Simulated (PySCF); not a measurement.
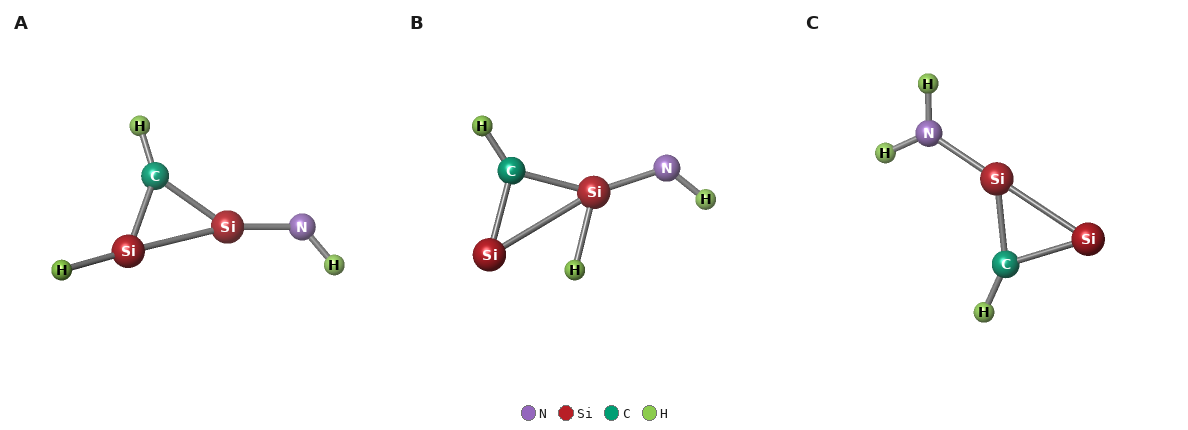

3 stationary structures of one formula. Geometries: PBE0-D4/def2-TZVP. Electronic energies: r2SCAN-D4/def2-TZVPP (PySCF 2.14.0), without zero-point energy. No frequency run is at hand to confirm each as a minimum. Each is one conformer, not always the lowest.

> Rank them by energy, lowest first.

C is lowest (Cs); B lies 19.3 kcal/mol above it (Cs), A lies 26.2 kcal/mol above it (Cs).

Run times: 3 timed runs behind this (r2SCAN-D4/def2-TZVPP; inputs of 7 atoms) needed 23 to 30 s of wall time each, on 2 threads of virtual AMD Turin. The hosts were shared with other jobs.
